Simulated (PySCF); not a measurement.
Input file:

```
{"job": {"kind": "nmr", "xc": "PBE0", "basis": "pcSseg-1"}, "charge": 0, "multiplicity": 1}
C      2.545096     0.191901    -0.778692
C      1.353356    -0.011111     0.147014
C      0.387284    -1.064218    -0.407248
C     -0.928490    -0.993290     0.388584
C     -1.962822    -1.766623    -0.250665
N     -2.776045    -2.372499    -0.779264
C     -1.303413     0.465432     0.524990
C     -2.550998     0.877134     0.653056
F     -2.834788     2.187035     0.780177
Si     0.254854     1.532479     0.430971
H      3.241282     0.908805    -0.349940
H      2.221256     0.568958    -1.746342
H      3.075843    -0.745768    -0.939898
H      1.733225    -0.372356     1.109092
H      0.175101    -0.844287    -1.456767
H      0.811999    -2.069321    -0.355314
H     -0.764549    -1.409064     1.392253
H     -3.447410     0.269872     0.674672
H      0.225836     2.428253    -0.723970
H      0.538233     2.229348     1.684255
```

Command:

```sh
OMP_NUM_THREADS=1 python probes_run.py task.json out
```

Geometry: GFN2-xTB.

All numbers below come from PySCF, PBE0/pcSseg-1, SCF density, gas phase, non-relativistic.

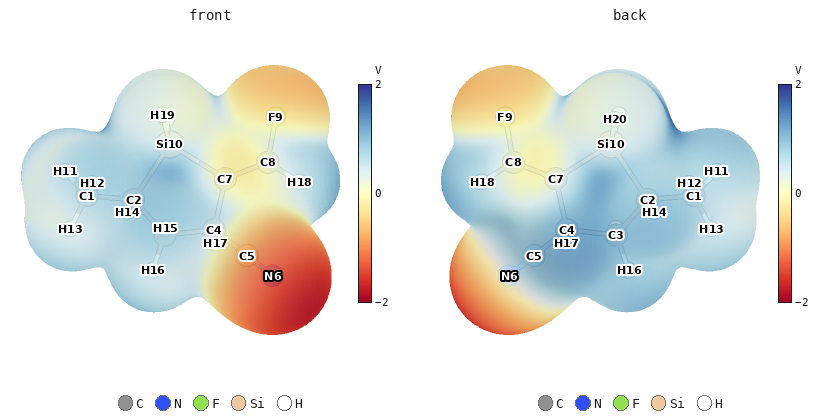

C7H10FNSi. The electrostatic potential painted on the density surface at 0.002 e/bohr³, seen from the front and from behind; the colour scale runs from red (negative) to blue (positive).

> Describe the electrostatic potential map.

The most negative region (about −1.8 V, or −42 kcal/mol for a unit charge) lies over N6, the most positive (about +1.5 V, or +35 kcal/mol for a unit charge) over Si10. N6 is a likely acceptor of a hydrogen bond.

> How polar is the molecule by this calculation?

Its dipole moment is 3.87 D.

The PBE0/pcSseg-1 NMR shielding run behind this (20 atoms in its input) took 59 s of wall time on one thread of Arm Neoverse V2, with a peak memory of 1.1 GiB. The host was shared, so the time is rough.
